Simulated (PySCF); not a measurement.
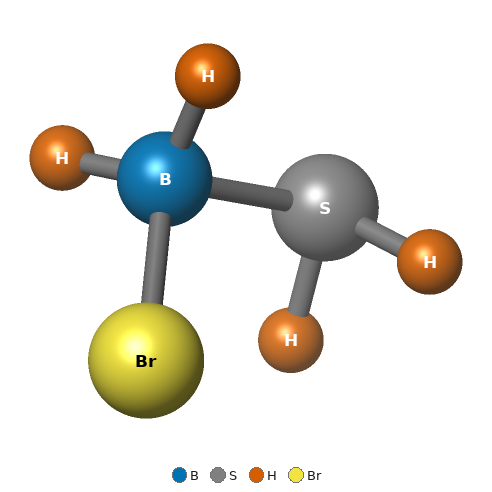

Every bond is drawn as one stick, whatever its order.

The geometry was computed by an optimisation with PBE0-D4/def2-TZVP. No frequency run is at hand to confirm it as a minimum.

> Give the formula.

BBrH4S, 7 atoms: 1 boron, 1 bromine, 4 hydrogen and 1 sulfur.

> How many atoms are distinct by symmetry?

5: 1 B, 1 S, 2 H, 2 H, 1 Br.

A run of the PBE0-D4/def2-TZVP calculation behind this (7 atoms in its input) took 2.6 min of wall time on 4 threads of Arm Neoverse V1. The host was shared with other jobs.
